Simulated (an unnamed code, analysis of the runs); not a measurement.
# Scatterers in a linear Au chain, part 5 of 5

Wanted: T(E), conductance and thermopower of the chain with each of a few defects.

unnamed code; DFT RPBE, plane waves, PAW; relaxation of a chain's period (the session's first sound run).

So far, conductance of the junction (G₀): step 5 (transmission between the leads, 13 atoms, spin collinear, defect one Au …) 0.645; step 8 (the open system, 14 atoms, spin none, defect S placed at the side, top site) 0.0949.

## Step 9: Landauer integrals, 14 atoms

This step: Landauer integrals over the computed T(E), interpolated linearly between its energies (analysis of the runs above).

Numbers from this step:

| Quantity | Value |
| --- | --- |
| conductance at 300 K, interpolated from T(E) | 0.09741 G₀ |
| thermopower at 300 K | 76.20 μV/K |
| Lorenz number over L0 | 1.545 |

T(E) held rigid; rough near sharp steps of T(E). The conductance at 300 K by shift of the leads' level:

| shift of the leads' level (eV) | conductance at 300 K (G₀) |
| --- | --- |
| -1.50 | 1.01 |
| -1.25 | 0.785 |
| -1.00 | 1.69 |
| -0.75 | 0.964 |
| -0.50 | 0.748 |
| -0.25 | 0.321 |
| 0.00 | 0.0974 |
| 0.25 | 0.0561 |
| 0.50 | 0.0560 |
| 0.75 | 0.0725 |
| 1.00 | 0.124 |
| 1.25 | 0.337 |
| 1.50 | 0.0849 |

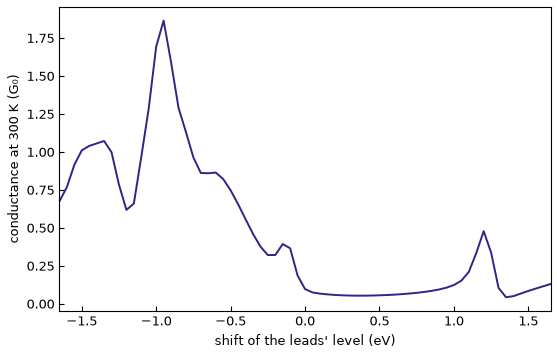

Conductance at 300 K against shift of the leads' level.

T(E) held rigid; rough near sharp steps of T(E). The thermopower at 300 K by shift of the leads' level:

| shift of the leads' level (eV) | thermopower at 300 K (μV/K) |
| --- | --- |
| -1.6 | -22.8 |
| -1.4 | -2.17 |
| -1.2 | 17.8 |
| -1.0 | -27.2 |
| -0.8 | 20.8 |
| -0.6 | 3.53 |
| -0.4 | 25.6 |
| -0.2 | -15.1 |
| 0.0 | 76.2 |
| 0.2 | 7.78 |
| 0.4 | -1.08 |
| 0.6 | -7.03 |
| 0.8 | -12.1 |
| 1.0 | -27.7 |
| 1.2 | -6.80 |
| 1.4 | -32.2 |
| 1.6 | -18.9 |

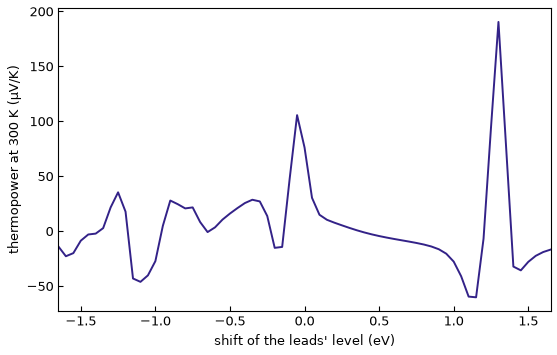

Thermopower at 300 K, plotted against shift of the leads' level.

The two levels move by half the bias each and T(E) is held rigid. Current from the zero-bias T(E) against bias:

| bias (V) | current from the zero-bias T(E) (μA) |
| --- | --- |
| 0.000 | 0 |
| 0.100 | 0.839 |
| 0.200 | 2.18 |
| 0.300 | 3.98 |
| 0.400 | 5.59 |
| 0.500 | 7.03 |
| 0.600 | 8.58 |
| 0.700 | 10.4 |
| 0.800 | 12.6 |
| 0.900 | 15.2 |
| 1.000 | 18.1 |
| 1.100 | 21.4 |
| 1.200 | 24.9 |
| 1.300 | 28.5 |
| 1.400 | 32.0 |
| 1.500 | 35.8 |
| 1.600 | 40.2 |
| 1.700 | 45.2 |
| 1.800 | 51.0 |
| 1.900 | 58.2 |
| 2.000 | 65.7 |

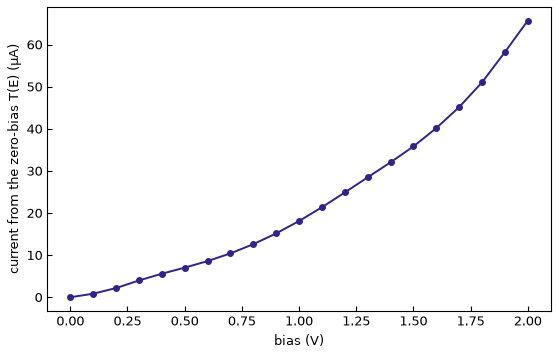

Current from the zero-bias T(E) against bias.

The thermopower is 76.2 μV/K. The Lorenz ratio is 1.55, where the Wiedemann-Franz law gives 1. Moving the level by up to 0.1 eV either way gives 15 to 106 μV/K.

## Step 10: A varied input

This step: DFT RPBE, plane waves, PAW; transmission of a junction in a chain; changed: output.transmission.temperature = 0.5, scf.max_iter = 60 (unnamed code).

System of this step: linear Au chain, one Au replaced by Cr. The cell holds 13 atoms: 12 Au and 1 Cr. Its edges and angles: a = 7.500 Å, b = 7.500 Å, c = 34.123 Å, α = 90.0°, β = 90.0°, γ = 90.0°. Regions: held atoms, 7 atoms (7 Au); free atoms, 6 atoms (5 Au and 1 Cr). Vacuum lies along a and b. The structure's axis is c.

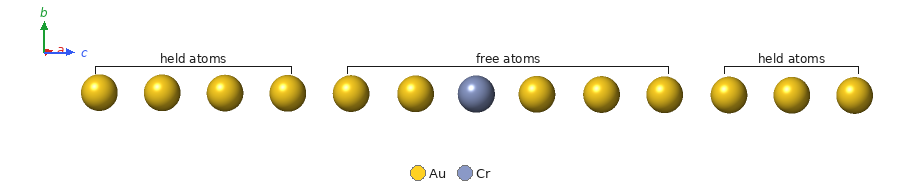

The cell of this step (gold yellow, chromium light blue).

The input of the transmission run (one Au replaced by Cr) is made doubtful on purpose. The ELF is not written this time.

input.yaml

```yaml
crystal:
  lattice:
    - [7.5, 0.0, 0.0]
    - [0.0, 7.5, 0.0]
    - [0.0, 0.0, 34.1231156374]
  atoms:
    - { symbol: Au, position: [0.5, 0.5, 1.0e-10] }
    - { symbol: Au, position: [0.5, 0.5, 0.0768013461] }
    - { symbol: Au, position: [0.5, 0.5, 0.1536026916] }
    - { symbol: Au, position: [0.5, 0.5, 0.2304040371] }
    - { symbol: Au, position: [0.5, 0.5, 0.3077087741] }
    - { symbol: Au, position: [0.5, 0.5, 0.3866146082] }
    - { symbol: Cr, position: [0.5, 0.5, 0.4607597414], spin: 3.72 }
    - { symbol: Au, position: [0.5, 0.5, 0.5348874537] }
    - { symbol: Au, position: [0.5, 0.5, 0.613833988] }
    - { symbol: Au, position: [0.5, 0.5, 0.691057339] }
    - { symbol: Au, position: [0.5, 0.5, 0.7695959626] }
    - { symbol: Au, position: [0.5, 0.5, 0.8463973081] }
    - { symbol: Au, position: [0.5, 0.5, 0.9231986541] }
magnetization:
  spin_polarized: true
kpoints:
  mp_grid: { grid: [1, 1, 4] }
scf:
  occupations: { method: fermi_dirac, width: 0.05 }
  max_iter: 60
hamiltonian:
  xc: rpbe
output:
  transmission:
    e_range: [-2, 2]
    de: 0.035
    kmesh: [1, 1]
    reduced_basis: true
    leads: [[12, 0]]
    temperature: 0.5
  dos: { projected: true, e_range: [-4, 3] }
  write_potential: true
  write_density: true
  volumetric_format: npy
```

The run is started by

```
dft run input.yaml --threads 4 --pin off --max-ram 8192MiB --backend cpu --events-out ev --progress --plain --runs-dir out
```

What it wrote:

```text
Error: invalid value for `output.transmission.temperature`: must be finite and ≥ 1.2; got 0.5 K
```

It took 0.2 s on 4 threads of Intel Xeon Platinum 8259CL at 2.50GHz (Skylake/Cascade Lake), shared host; peak memory 0.11 GiB.

The input was rejected at the start.

The program's message: “Error: invalid value for `output.transmission.temperature`: must be finite and ≥ 1.2; got 0.5 K”

The change that led to it: output.transmission.temperature = 0.5.

## Step 11: Results

| Item | Value |
| --- | --- |
| conductance of the perfect wire | 1.19 G₀ |
| conductance, one Au replaced by Cr | 0.645 G₀ |
| thermopower, one Au replaced by Cr | 9.72 μV/K |
| spin polarisation of T at the Fermi level, one Au replaced by Cr | 20.2 % |
| conductance, S placed at the side, top site | 0.0949 G₀ (one error term of 97 %, so a rough value at best) |
| thermopower, S placed at the side, top site | 76.2 μV/K (rough, as the conductance is) |

In words: The lowest conductance comes with S placed at the side, top site (0.0949 G₀) and the highest with one Au replaced by Cr (0.645 G₀). With one Au replaced by Cr, 52 % of the conductance of that run's own lead (1.25 G₀) is left. With S placed at the side, top site, 7 % of the conductance of that run's own lead (1.40 G₀) is left, but 8 % of the perfect wire's own run (1.19 G₀): the two leads differ, so the share is not well defined. A plain interpolation of the computed T(E) gives 0.0974 G₀ for that run; the program's 0.0949 G₀ comes from its own average, which also places band edges between the computed energies. Transport is coherent and elastic here: the atoms are frozen, so scattering by vibrations plays no part. In 1 junction run the lead taken from the cell conducts 1.40 G₀ against 1.19 G₀ for the perfect chain's own run, a sign of another magnetic state or a shifted level there. With S placed at the side, top site several atoms of the wire itself moved far in the relaxation, so the changed stretch between the held leads may scatter as well as the defect. Adsorbates are named by the site where they were placed; the distances after each relaxation show where they ended. The free region is short: held atoms still bear up to 0.8 eV/Å after a relaxation, and in that cell it isn't centred on the defect. Spin-orbit coupling is left out, which matters for the bands of heavy atoms. No search over magnetic orders was made; another may lie lower. In 1 run the program finds the step of the lead's Hamiltonian too large, so longer leads may change the transmission. One term of the program's error estimate for a conductance, of a junction or of the perfect wire, reaches 97 % in this session. The adsorbed S moved by 1.6 Å in the relaxation, so the site named is where it was put. A cell with an odd number of electrons ran without spin; a level of the scatterer near the Fermi level could split if spin were allowed. The program marked the mesh across the current as unconverged: one point across may be too few, as where atoms come near their images or a face has no vacuum. Conductances of a perfect chain off the multiples of half a G0 come from band edges within the thermal window; the square box also splits pairs of bands that an isolated chain keeps degenerate, which moves such edges. The lead's cell of one atom keeps the chain straight and evenly spaced; a zigzag or dimerised form may lie lower.

[Logs are printed without paths, hosts, clocks, repeated set-up lines and the standing remarks that a program may print on its own settings, such as how far it seeks lower states.]

[Hosts, paths, dates, database ids (printed as entryN), source tags and the programs' standing remarks are cut or masked in the printed files.]
